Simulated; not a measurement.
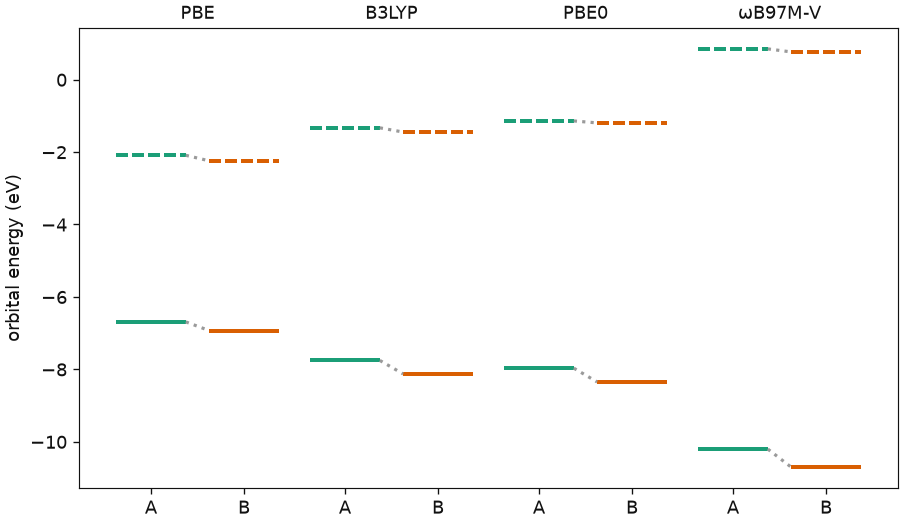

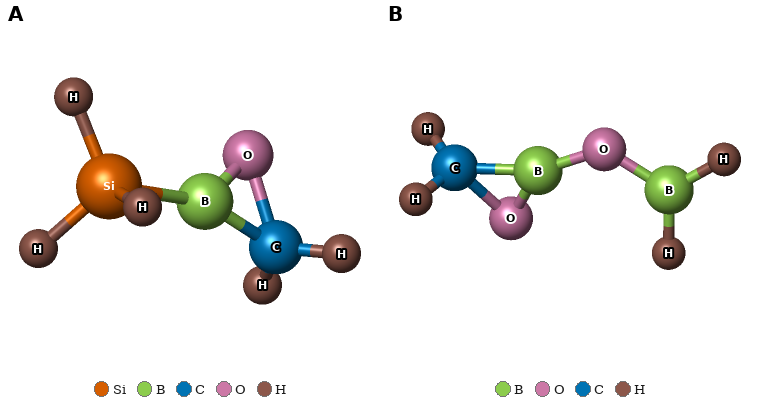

One change: A, CH₅BOSi (SMILES [SiH3]B1CO1), becomes B, CH₄B₂O₂ (SMILES BOB1CO1). SiH₃ on B is replaced by BH₂O (bound through O). HOMO (solid) and LUMO (dashed) computed in def2-TZVPP at PBE0-D4/def2-TZVP geometries, both minima by their frequencies, gas phase. Empty levels above zero depend strongly on the basis.

### What does the change do to HOMO and LUMO?

PBE: the HOMO falls by 0.24 eV, the LUMO falls by 0.15 eV, and the separation goes from 4.60 to 4.69 eV. B3LYP: the HOMO falls by 0.37 eV, the LUMO falls by 0.12 eV, and the separation goes from 6.42 to 6.68 eV. PBE0: the HOMO falls by 0.38 eV, the LUMO falls by 0.05 eV, and the separation goes from 6.83 to 7.15 eV. ωB97M-V: the HOMO falls by 0.50 eV, the LUMO falls by 0.08 eV, and the separation goes from 11.05 to 11.47 eV.

### Do the functionals agree on the effect?

They agree on the direction for both levels; the HOMO shift lies between −0.50 and −0.24 eV and the LUMO shift between −0.15 and −0.05 eV, while the separations themselves differ by up to 6.8 eV between functionals.

Caveats: one conformer of each flexible molecule.
